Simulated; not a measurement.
# CH6AlBO: geometry relaxation (part 1 of 2)

CH6AlBO, SMILES BO[CH2][AlH2], computed with RKS B3LYP/STO-3G.

It belongs to a series of runs on one base structure; here: end point B relaxed.

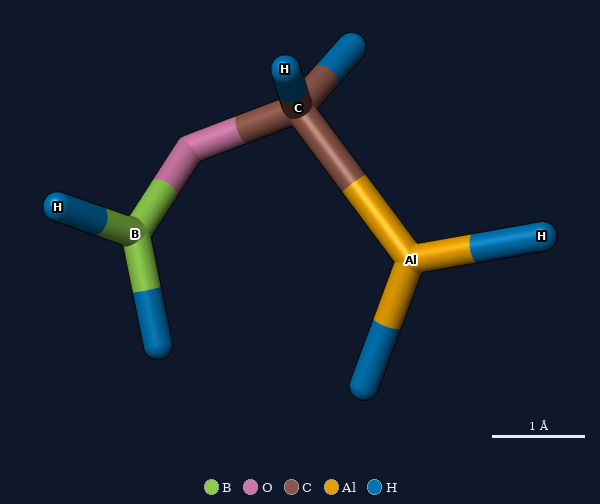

**Figure 1.** The input geometry (stick view, seen at a tilt). Sticks mark near contacts.

Input:
```yaml
crystal:
  periodic: [false, false, false]
  atoms:
    - { symbol: B, position_ang: [-1.1143, 1.6648, -0.2028] }
    - { symbol: O, position_ang: [-0.0413, 0.8191, -0.5493] }
    - { symbol: C, position_ang: [-0.1356, -0.3082, 0.2716] }
    - { symbol: Al, position_ang: [-1.92472, -1.23398, -0.19195] }
    - { symbol: H, position_ang: [-2.1907, 1.5915, -0.8005] }
    - { symbol: H, position_ang: [-1.0294, 2.5682, 0.6014] }
    - { symbol: H, position_ang: [-0.14684, -0.09603, 1.31253] }
    - { symbol: H, position_ang: [0.63543, -1.08214, -0.03617] }
    - { symbol: H, position_ang: [-2.85559, -0.59628, -1.21149] }
    - { symbol: H, position_ang: [-2.27824, -2.56989, 0.63715] }
basis:
  gaussian: { orbitals: STO-3G }
hamiltonian:
  xc: b3lyp
relax:
  f_tol: 0.015
  max_steps: 40
```

Run on 1 thread of Arm Neoverse V1, 24 GiB of memory available, shared host.

Launched with:
```bash
dft run input.yaml --threads 1 --pin off --max-ram 2048MiB --backend cpu --events-out ev --progress --plain --runs-dir out
```

Log:
```
The last accepted step is kept in [file] (removed where the run ends without a failure and the disk answers)
Engine: dft, aarch64-unknown-linux-gnu
Functional definition: B3LYP
  parameter a0 = 0.2
  parameter ax = 0.72
  parameter ac = 0.81
  exchange = (1 - a0 - ax)*slater_x + ax*b88_x + a0*exact_x
  correlation = (1 - ac)*vwn_rpa_c + ac*lyp_c
426 factors; integrals over basis functions are off by at most 2.5e-5 eV
mean field evaluation 1: about -10322.8892 eV, gradient 2.4e1 eV
mean field evaluation 2: about -10322.6147 eV, gradient 2.8e1 eV
mean field evaluation 4: about -10324.8676 eV, gradient 4.1e-1 eV
mean field evaluation 8: about -10324.8108 eV, gradient 2.9e-2 eV
mean field -10324.81080114 eV, -379.4297985336 hartree, gradient 4.7e-5 eV, S^2 0.000000; 0 other end points of the search recorded, 0 dependent functions left out
the calculation of the forces begins
reference -10324.81098146 eV, -379.4298051605 hartree; 19, 19 occupied and 11, 11 virtual orbitals, 426 factors
relax step   1: F+E_penalty+E_count = -10324.81080114 eV  Δ(F+E_penalty+E_count) = +0.000e0 eV  max|allowed force component| = 5.447e0 eV/Å  Δτ_max = 0.0000 Å  (21 SCF iters, accepted)
these checks for a lower state are left out or cut short: starts, cluster_reference, orbital_swaps, neighbouring_geometries, increment
426 factors; integrals over basis functions are off by at most 1.9e-5 eV
mean field evaluation 16: about -10325.7226 eV, gradient 5.3e-3 eV
mean field -10325.66401475 eV, -379.4611535555 hartree, gradient 1.1e-5 eV, S^2 0.000000; 0 other end points of the search recorded, 0 dependent functions left out
[... from here on the field's lines of each further geometry are left out, up to the last ...]
relax step   2: F+E_penalty+E_count = -10325.66401475 eV  Δ(F+E_penalty+E_count) = -8.532e-1 eV  max|allowed force component| = 1.455e0 eV/Å  Δτ_max = 0.1948 Å  (31 SCF iters, accepted)
relax step   3: F+E_penalty+E_count = -10325.94706779 eV  Δ(F+E_penalty+E_count) = -2.831e-1 eV  max|allowed force component| = 1.226e0 eV/Å  Δτ_max = 0.1966 Å  (26 SCF iters, accepted)
relax step   4: F+E_penalty+E_count = -10326.27741999 eV  Δ(F+E_penalty+E_count) = -3.304e-1 eV  max|allowed force component| = 1.208e0 eV/Å  Δτ_max = 0.1971 Å  (31 SCF iters, accepted)
relax step   5: F+E_penalty+E_count = -10326.62096677 eV  Δ(F+E_penalty+E_count) = -3.435e-1 eV  max|allowed force component| = 9.114e-1 eV/Å  Δτ_max = 0.1991 Å  (25 SCF iters, accepted)
relax step   6: F+E_penalty+E_count = -10326.80538336 eV  Δ(F+E_penalty+E_count) = -1.844e-1 eV  max|allowed force component| = 2.363e0 eV/Å  Δτ_max = 0.1978 Å  (24 SCF iters, accepted)
relax step   7: F+E_penalty+E_count = -10326.97974048 eV  Δ(F+E_penalty+E_count) = -1.744e-1 eV  max|allowed force component| = 3.958e-1 eV/Å  Δτ_max = 0.1993 Å  (24 SCF iters, accepted)
relax step   8: F+E_penalty+E_count = -10327.01250129 eV  Δ(F+E_penalty+E_count) = -3.276e-2 eV  max|allowed force component| = 5.233e-1 eV/Å  Δτ_max = 0.2000 Å  (31 SCF iters, accepted)
relax step   9: F+E_penalty+E_count = -10327.03774193 eV  Δ(F+E_penalty+E_count) = -2.524e-2 eV  max|allowed force component| = 5.833e-1 eV/Å  Δτ_max = 0.1949 Å  (25 SCF iters, accepted)
relax step  10: F+E_penalty+E_count = -10327.06257162 eV  Δ(F+E_penalty+E_count) = -2.483e-2 eV  max|allowed force component| = 5.209e-1 eV/Å  Δτ_max = 0.1347 Å  (25 SCF iters, accepted)
relax step  11: F+E_penalty+E_count = -10327.09092468 eV  Δ(F+E_penalty+E_count) = -2.835e-2 eV  max|allowed force component| = 2.770e-1 eV/Å  Δτ_max = 0.0626 Å  (26 SCF iters, accepted)
relax step  12: F+E_penalty+E_count = -10327.12428489 eV  Δ(F+E_penalty+E_count) = -3.336e-2 eV  max|allowed force component| = 1.918e-1 eV/Å  Δτ_max = 0.1755 Å  (26 SCF iters, accepted)
relax step  13: F+E_penalty+E_count = -10327.15897965 eV  Δ(F+E_penalty+E_count) = -3.469e-2 eV  max|allowed force component| = 2.051e-1 eV/Å  Δτ_max = 0.1995 Å  (26 SCF iters, accepted)
relax step  14: F+E_penalty+E_count = -10327.17893060 eV  Δ(F+E_penalty+E_count) = -1.995e-2 eV  max|allowed force component| = 2.978e-1 eV/Å  Δτ_max = 0.1979 Å  (26 SCF iters, accepted)
relax step  15: F+E_penalty+E_count = -10327.18817047 eV  Δ(F+E_penalty+E_count) = -9.240e-3 eV  max|allowed force component| = 1.801e-1 eV/Å  Δτ_max = 0.0626 Å  (26 SCF iters, accepted)
relax step  16: F+E_penalty+E_count = -10327.18959279 eV  Δ(F+E_penalty+E_count) = -1.422e-3 eV  max|allowed force component| = 5.170e-1 eV/Å  Δτ_max = 0.1992 Å  (25 SCF iters, accepted)
relax step  17: F+E_penalty+E_count = -10327.20384523 eV  Δ(F+E_penalty+E_count) = -1.425e-2 eV  max|allowed force component| = 2.400e-1 eV/Å  Δτ_max = 0.0710 Å  (25 SCF iters, accepted)
relax step  18: F+E_penalty+E_count = -10327.19836178 eV  Δ(F+E_penalty+E_count) = +5.483e-3 eV  max|allowed force component| = 4.968e-1 eV/Å  Δτ_max = 0.0972 Å  (25 SCF iters, rejected (line search))
relax step  19: F+E_penalty+E_count = -10327.20977997 eV  Δ(F+E_penalty+E_count) = -5.935e-3 eV  max|allowed force component| = 8.693e-2 eV/Å  Δτ_max = 0.0485 Å  (26 SCF iters, accepted)
relax step  20: F+E_penalty+E_count = -10327.21222794 eV  Δ(F+E_penalty+E_count) = -2.448e-3 eV  max|allowed force component| = 2.856e-2 eV/Å  Δτ_max = 0.0624 Å  (25 SCF iters, accepted)
relax step  21: F+E_penalty+E_count = -10327.21264797 eV  Δ(F+E_penalty+E_count) = -4.200e-4 eV  max|allowed force component| = 5.320e-2 eV/Å  Δτ_max = 0.0568 Å  (25 SCF iters, accepted)
relax step  22: F+E_penalty+E_count = -10327.21271535 eV  Δ(F+E_penalty+E_count) = -6.738e-5 eV  max|allowed force component| = 5.012e-2 eV/Å  Δτ_max = 0.0122 Å  (27 SCF iters, accepted)
relax step  23: F+E_penalty+E_count = -10327.21294094 eV  Δ(F+E_penalty+E_count) = -2.256e-4 eV  max|allowed force component| = 5.180e-2 eV/Å  Δτ_max = 0.0091 Å  (21 SCF iters, accepted)
relax step  24: F+E_penalty+E_count = -10327.21298451 eV  Δ(F+E_penalty+E_count) = -4.358e-5 eV  max|allowed force component| = 2.305e-2 eV/Å  Δτ_max = 0.0079 Å  (20 SCF iters, accepted)
the calculation of the forces begins
reference -10327.21318285 eV, -379.5180844334 hartree; 19, 19 occupied and 11, 11 virtual orbitals, 428 factors
relax step  25: F+E_penalty+E_count = -10327.21300257 eV  Δ(F+E_penalty+E_count) = -1.806e-5 eV  max|allowed force component| = 1.319e-2 eV/Å  Δτ_max = 0.0046 Å  (20 SCF iters, accepted)
428 factors; integrals over basis functions are off by at most 3.0e-5 eV
mean field evaluation 192: about -10327.2130 eV, gradient 1.0e-3 eV
```

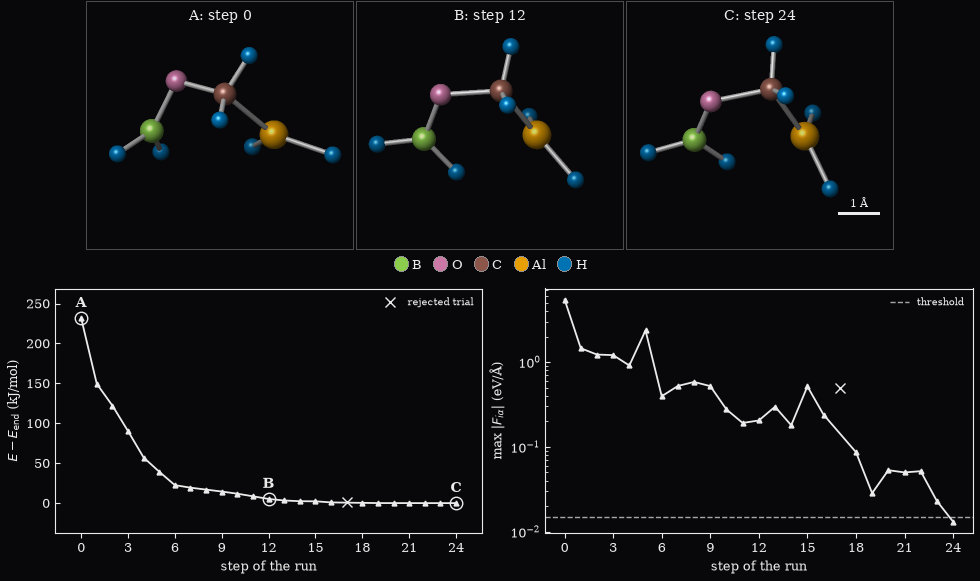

**Figure 2.** Frames of the relaxation (ball-and-stick view, seen at a tilt) above the curves, on which the letters mark them (the first geometry is step 0 here and step 1 in the log).

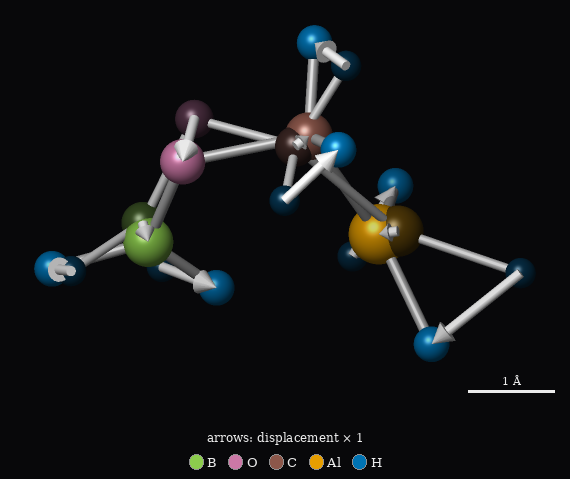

**Figure 3.** Start (faint) and end (solid) with the displacements as white arrows, at true length (ball-and-stick view, seen at a tilt). The two geometries are laid on each other by the best rigid fit. H10 moves most after the best rigid fit: 1.34 Å. Largest moves by element: H 1.34 Å, O 0.82 Å, B 0.26 Å, Al 0.24 Å, C 0.21 Å. Among the contacts that change: Al4–H10 1.612 → 1.498 Å, O2–C3 1.398 → 1.509 Å, C3–Al4 2.067 → 1.961 Å, B1–O2 1.409 → 1.336 Å. Among the angles that change: Al4–C3–H8 102.8° → 115.9°, O2–C3–H7 114.5° → 105.0°, Al4–C3–H7 107.5° → 115.9°. The energy falls by 231.8 kJ/mol in 24 geometry steps. Largest force component: 5.4 eV/Å at the start, 0.013 eV/Å at the end. The line search rejected the trial step at point 17 (counted from 0) and went back. (Atoms are counted from 1 in the order of the input.)

```
mean field -10327.21300257 eV, -379.5180778082 hartree, gradient 7.0e-6 eV, S^2 0.000000; 1 other end points of the search recorded, 0 dependent functions left out
the calculation of the forces begins
reference -10327.21318285 eV, -379.5180844334 hartree; 19, 19 occupied and 11, 11 virtual orbitals, 428 factors
Total energy: -10327.21318285 eV, -379.5180844334 hartree
Atom 0 at    -1.215610     1.640117    -0.001648 Å, force     0.012087    -0.000337     0.002053 eV/Å
Atom 1 at    -0.057756     1.022276     0.248616 Å, force    -0.013188    -0.001378    -0.001010 eV/Å
Atom 2 at    -0.115566    -0.484329     0.198726 Å, force     0.005664    -0.003533     0.000078 eV/Å
Atom 3 at    -1.954355    -1.003361    -0.241256 Å, force    -0.003377     0.003621     0.000736 eV/Å
Atom 4 at    -2.208104     0.991636    -0.245814 Å, force     0.003006     0.000439     0.000927 eV/Å
Atom 5 at    -1.290288     2.809165     0.010511 Å, force    -0.004098    -0.002189    -0.001492 eV/Å
Atom 6 at     0.259365    -0.819036     1.187834 Å, force    -0.000492     0.002050    -0.003104 eV/Å
Atom 7 at     0.660819    -0.777322    -0.537653 Å, force    -0.001475     0.001465     0.001751 eV/Å
Atom 8 at    -2.282969    -1.275978    -1.677392 Å, force     0.000712    -0.000063     0.002991 eV/Å
Atom 9 at    -2.876798    -1.346089     0.888546 Å, force     0.001161    -0.000075    -0.002930 eV/Å
Dipole moment:     0.043348    -0.249600     0.003962 e Å
```

Trajectory as extended XYZ (Å, eV, eV/Å), 25 frames, from step=1 to step=25:
```
10
Properties=species:S:1:pos:R:3:forces:R:3 step=1 energy=-10324.81080
B    -1.1143    1.6648   -0.2028   -0.1738   0.8359  -1.0693
O    -0.0413    0.8191   -0.5493   -0.1984   4.1629  -0.9607
C    -0.1356   -0.3082    0.2716   -2.9368  -5.4471  -1.6372
Al   -1.9247   -1.2340   -0.1920    0.5479  -1.1738   1.5175
H    -2.1907    1.5915   -0.8005    1.1770  -0.0534   0.7366
H    -1.0294    2.5682    0.6014    0.2362  -0.6742  -0.4502
H    -0.1468   -0.0960    1.3125    0.8594   0.2365   2.0444
H     0.6354   -1.0821   -0.0362   -0.0884   1.0634   0.7286
H    -2.8556   -0.5963   -1.2115    0.2405  -0.5319   0.2113
H    -2.2782   -2.5699    0.6371    0.3366   1.5817  -1.1209
10
Properties=species:S:1:pos:R:3:forces:R:3 step=2 energy=-10325.66402
B    -1.0518    1.8146   -0.2648   -0.2060  -1.0660   0.4641
O    -0.0114    0.9133   -0.4965   -0.5174   1.2341   0.4912
C    -0.2786   -0.3517    0.2189    0.2679  -1.4553  -0.2206
Al   -1.9572   -1.3412   -0.1309    0.3978   1.0533  -0.6602
H    -2.1236    1.6420   -0.7705    0.3424   0.1713   0.0789
H    -0.9756    2.6253    0.6034    0.3415   0.4281  -0.6698
H    -0.1381   -0.1815    1.3115   -0.1152   0.1558   0.0262
H     0.6124   -0.9942   -0.0405   -0.5486   0.1782  -0.0135
H    -2.8666   -0.7901   -1.1960    0.0156  -0.2130   0.0937
H    -2.2906   -2.5795    0.5959    0.0219  -0.4864   0.4102
10
Properties=species:S:1:pos:R:3:forces:R:3 step=3 energy=-10325.94707
B    -1.0779    1.8102   -0.1954    0.5217   0.5851  -0.1273
O    -0.0107    0.9503   -0.4061   -0.6708   0.2667   1.2259
C    -0.2961   -0.3928    0.2040    0.6596  -0.3161  -0.0075
Al   -1.9506   -1.3521   -0.1591   -0.0176   0.6323  -0.6253
H    -2.1215    1.6538   -0.7427   -0.0405  -0.2756   0.5165
H    -0.9240    2.7862    0.5030    0.0428  -0.3596  -0.8662
H    -0.1597   -0.2638    1.3132   -0.1549  -0.0095  -0.3781
H     0.5989   -1.0060   -0.0750   -0.3518   0.0362  -0.1172
H    -2.8830   -0.8573   -1.2229   -0.0026  -0.0889  -0.0143
H    -2.2565   -2.5714    0.6114    0.0140  -0.4705   0.3934
10
Properties=species:S:1:pos:R:3:forces:R:3 step=4 energy=-10326.27742
B    -1.0732    1.8421   -0.1781    0.8395   0.9736   0.1319
O     0.0133    0.9953   -0.2679   -1.1469  -0.2108   1.2080
C    -0.3082   -0.4233    0.1950    0.8271   0.6834   0.1315
Al   -1.9536   -1.3487   -0.1997   -0.2832   0.1558  -0.2824
H    -2.1336    1.5921   -0.6528    0.0728  -0.2576   0.5896
H    -0.8915    2.9280    0.3700   -0.1056  -0.9781  -1.1245
H    -0.1854   -0.3511    1.3138   -0.1199  -0.1546  -0.5328
H     0.5772   -1.0201   -0.1182   -0.0947  -0.0214  -0.1361
H    -2.9060   -0.8959   -1.2577   -0.0223  -0.0283  -0.1076
H    -2.2201   -2.5613    0.6261    0.0331  -0.1620   0.1225
10
Properties=species:S:1:pos:R:3:forces:R:3 step=5 energy=-10326.62097
B    -1.0704    1.8828   -0.1622    0.2402  -0.1004  -0.0822
O    -0.0261    1.0026   -0.1390   -0.4849   0.1284   0.8521
C    -0.2963   -0.4523    0.2099    0.4120   0.9114   0.0432
Al   -1.9574   -1.3326   -0.2223   -0.2785  -0.1548  -0.0696
H    -2.1488    1.5499   -0.5401    0.1325  -0.0011   0.5115
H    -0.8841    3.0212    0.1942    0.1319  -0.7706  -0.7182
H    -0.1655   -0.4468    1.3217   -0.0859  -0.1637  -0.2554
H     0.5898   -1.0209   -0.1529   -0.0979   0.1284  -0.1636
H    -2.9032   -0.8970   -1.2955    0.0323   0.0075  -0.0837
H    -2.2192   -2.5498    0.6168   -0.0018   0.0150  -0.0340
10
Properties=species:S:1:pos:R:3:forces:R:3 step=6 energy=-10326.80538
B    -1.0571    1.8612   -0.1460   -2.1803   2.2693  -0.2973
O    -0.0566    1.0514    0.0169    1.9546  -2.3626   0.5554
C    -0.3011   -0.4326    0.2226    0.3906   0.6279   0.3160
Al   -1.9662   -1.3148   -0.2418   -0.1668  -0.0727   0.0453
H    -2.1465    1.4676   -0.4083    0.0977   0.1673   0.2440
H    -0.8446    3.0385    0.0011   -0.1034  -0.8077  -0.3926
H    -0.1659   -0.5271    1.3281    0.0505  -0.1560  -0.2368
H     0.5816   -0.9574   -0.2137   -0.1116   0.1998  -0.0144
H    -2.8971   -0.8951   -1.3344    0.0440  -0.0007  -0.0883
H    -2.2278   -2.5345    0.6060    0.0247   0.1353  -0.1314
```

Cost: the B3LYP/STO-3G relaxation behind this (10 atoms in its input) took 58 s on one thread of Arm Neoverse V1. The machine was shared with other jobs. The program was a development build.
